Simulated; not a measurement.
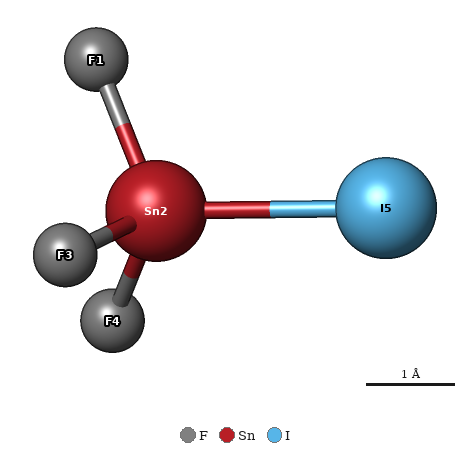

Fig. 1: The structure as given in the input (ball-and-stick view, seen at a tilt; atoms are numbered from 1 in the order of the input). Sticks mark near contacts. Bond lengths as drawn: F–Sn 1.94 Å and I–Sn 2.66 Å.

# SnIF$_{3}$: geometry relaxation

- system: SnIF$_{3}$, SMILES [F][Sn]([F])([F])[I]
- method: RKS PBE-D4/def2-SVP

Figures and captions count atoms from 1; the log counts them from 0 in places.

Input:
```yaml
crystal:
  periodic: [false, false, false]
  atoms:
    - { symbol: F, position_ang: [-0.863966, -0.55338, 1.673708] }
    - { symbol: Sn, position_ang: [0.016055, -0.092922, 0.009826] }
    - { symbol: F, position_ang: [1.852331, -0.682068, 0.200048] }
    - { symbol: F, position_ang: [-0.769429, -1.236381, -1.343303] }
    - { symbol: I, position_ang: [-0.18509, 2.491152, -0.581679] }
basis:
  gaussian: { orbitals: def2-SVP }
hamiltonian:
  xc: pbe
  dispersion: d4
output:
  forces: true
relax:
  f_tol: 0.003
  max_steps: 120
```

Launch command:
```bash
dft run input.yaml --threads 1 --pin off --max-ram 2560MiB --backend cpu --events-out ev --progress --plain --runs-dir out
```

What the program printed:
```
The last accepted step is kept in [file] (removed where the run ends without a failure and the disk answers)
Engine: dft, aarch64-unknown-linux-gnu
Functional definition: PBE
  parameter kappa = 0.804
  parameter beta = 0.06672455060314922
  exchange = pbe_x(kappa = kappa, mu = beta*pi^2/3)
  correlation = pbe_c(beta = beta)
1051 factors; their error is unknown
mean field evaluation 1: about -22064.9698 eV, gradient 6.2e1 eV
mean field evaluation 2: about -22009.8918 eV, gradient 1.8e2 eV
mean field evaluation 4: about -22071.2730 eV, gradient 8.0e0 eV
mean field evaluation 8: about -22071.4495 eV, gradient 1.0e-1 eV
mean field evaluation 16: about -22071.4496 eV, gradient 2.1e-5 eV
mean field -22071.44956839 eV, -811.1108110725 hartree, gradient 2.1e-5 eV, S^2 0.000000; 0 other end points of the search recorded, 0 dependent functions left out
the calculation of the forces begins
reference -22071.44960631 eV, -811.1108124658 hartree; 37, 37 occupied and 57, 57 virtual orbitals, 1051 factors
relax step   1: F+E_penalty+E_count = -22071.59026280 eV  Δ(F+E_penalty+E_count) = +0.000e0 eV  max|allowed force component| = 4.975e-3 eV/Å  Δτ_max = 0.0000 Å  (25 SCF iters, accepted)
these checks for a lower state are left out or cut short: starts, cluster_reference, orbital_swaps, neighbouring_geometries, increment
1051 factors; their error is unknown
mean field -22071.44956125 eV, -811.1108108102 hartree, gradient 2.2e-5 eV, S^2 0.000000; 0 other end points of the search recorded, 0 dependent functions left out
the calculation of the forces begins
reference -22071.44959916 eV, -811.1108122034 hartree; 37, 37 occupied and 57, 57 virtual orbitals, 1051 factors
relax step   2: F+E_penalty+E_count = -22071.59026735 eV  Δ(F+E_penalty+E_count) = -4.551e-6 eV  max|allowed force component| = 1.745e-3 eV/Å  Δτ_max = 0.0010 Å  (19 SCF iters, accepted)
1051 factors; their error is unknown
mean field evaluation 32: about -22071.4496 eV, gradient 3.2e-2 eV
mean field -22071.44956125 eV, -811.1108108102 hartree, gradient 2.2e-5 eV, S^2 0.000000; 1 other end points of the search recorded, 0 dependent functions left out
the calculation of the forces begins
reference -22071.44959916 eV, -811.1108122034 hartree; 37, 37 occupied and 57, 57 virtual orbitals, 1051 factors
Total energy: -22071.59030526 eV, -811.1159830571 hartree
Atom 0 at    -0.864148    -0.553560     1.673009 Å, force    -0.000427    -0.000348    -0.000098 eV/Å
Atom 1 at     0.016117    -0.092645     0.009390 Å, force     0.000558    -0.001676    -0.000222 eV/Å
Atom 2 at     1.852371    -0.681508     0.200034 Å, force     0.000100     0.000304     0.000001 eV/Å
Atom 3 at    -0.769804    -1.236963    -1.342593 Å, force    -0.000267    -0.000025     0.000640 eV/Å
Atom 4 at    -0.184635     2.491076    -0.581241 Å, force     0.000035     0.001745    -0.000321 eV/Å
Dipole moment:    -0.044330     0.571701    -0.130922 e Å
```

Trajectory as extended XYZ (Å, eV, eV/Å), 2 frames, from step=1 to step=2:
```
5
Properties=species:S:1:pos:R:3:forces:R:3 step=1 energy=-22071.59026
F    -0.8640   -0.5534    1.6737   -0.0006  -0.0011  -0.0009
Sn    0.0161   -0.0929    0.0098    0.0015   0.0031  -0.0050
F     1.8523   -0.6821    0.2000   -0.0016   0.0009   0.0005
F    -0.7694   -1.2364   -1.3433    0.0000   0.0006   0.0038
I    -0.1851    2.4912   -0.5817    0.0007  -0.0036   0.0015
5
Properties=species:S:1:pos:R:3:forces:R:3 step=2 energy=-22071.59027
F    -0.8641   -0.5536    1.6730   -0.0004  -0.0003  -0.0001
Sn    0.0161   -0.0926    0.0094    0.0006  -0.0017  -0.0002
F     1.8524   -0.6815    0.2000    0.0001   0.0003   0.0000
F    -0.7698   -1.2370   -1.3426   -0.0003   0.0000   0.0006
I    -0.1846    2.4911   -0.5812    0.0000   0.0017  -0.0003
```

Key numbers:

| quantity | value |
| --- | --- |
| outcome | converged |
| total energy | −22071.5903 eV |
| mean-field energy | −22071.4496 eV |
| largest force (length of the vector) at the end | 0.002 eV/Å |
| hardware | 1 thread of Arm Neoverse V2, 24 GiB of memory available, shared host |
| wall time | 7.6 s |
| peak memory | 0.13 GiB |
